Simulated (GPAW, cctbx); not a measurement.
# Structure factors of HCl by PBE, LDA, RPBE and r²SCAN

HCl in the cubic space group Fm3̄m, a = 4.527 Å. The same cell was run with PBE, LDA, RPBE and r²SCAN in GPAW, and the bars show how far three structure factors of the conventional cell lie from those by PBE. The cell and the atoms were relaxed with PBE first. Core electrons are frozen as in free atoms, for r²SCAN as in those by PBE.

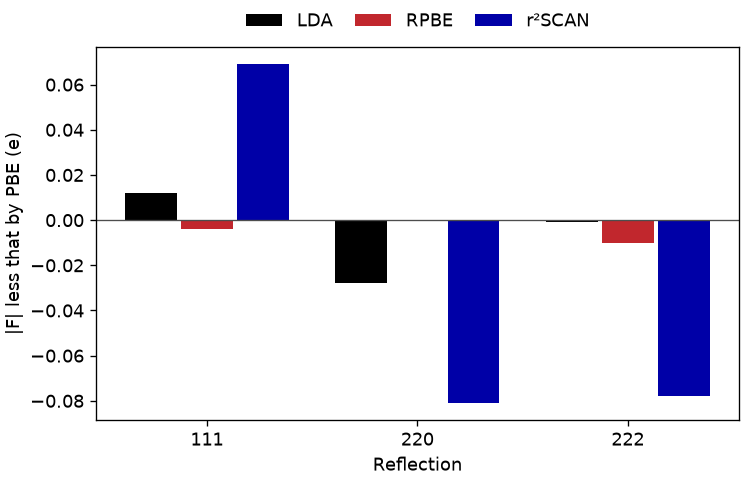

| functional | F(111) (e) | F(220) (e) | F(222) (e) |
| --- | --- | --- | --- |
| PBE | 47.763 | 37.969 | 33.730 |
| LDA | 47.775 | 37.941 | 33.729 |
| RPBE | 47.759 | 37.969 | 33.720 |
| r²SCAN | 47.832 | 37.888 | 33.652 |

The largest difference is −0.081 e, by r²SCAN on 220. For comparison, bonding itself changes |F| of 220 by −0.361 e with PBE, so the choice of functional is a small correction to it. The structure is taken as given: this run doesn't tell whether it is the form that the compound takes at room conditions.

Values given without a source come from calculations.

What the underlying runs cost (HCl), on shared hosts:

| program | run | level | atoms | k-mesh | cutoff | hardware | runs | wall time |
| --- | --- | --- | --- | --- | --- | --- | --- | --- |
| GPAW | SCF and density | PBE | 2 | 7×7×7 | 550 eV | 4 MPI ranks of Arm Neoverse V1 | 1 | 3.8 s |
| cctbx | structure factors | – | – | – | – | 1 thread of Arm Neoverse V1 | 3 | 0.26 to 0.27 s each |
| GPAW | SCF and density | LDA | 2 | 7×7×7 | 550 eV | 4 MPI ranks of Arm Neoverse V1 | 1 | 3.6 s |
| GPAW | SCF and density | RPBE | 2 | 7×7×7 | 550 eV | 4 MPI ranks of Arm Neoverse V1 | 1 | 3.8 s |
| GPAW | SCF and density | r2SCAN | 2 | 7×7×7 | 550 eV | 4 MPI ranks of Arm Neoverse V1 | 1 | 11 s |

Each time is that of one step. Some steps read the files of earlier runs, which need not all be listed here.
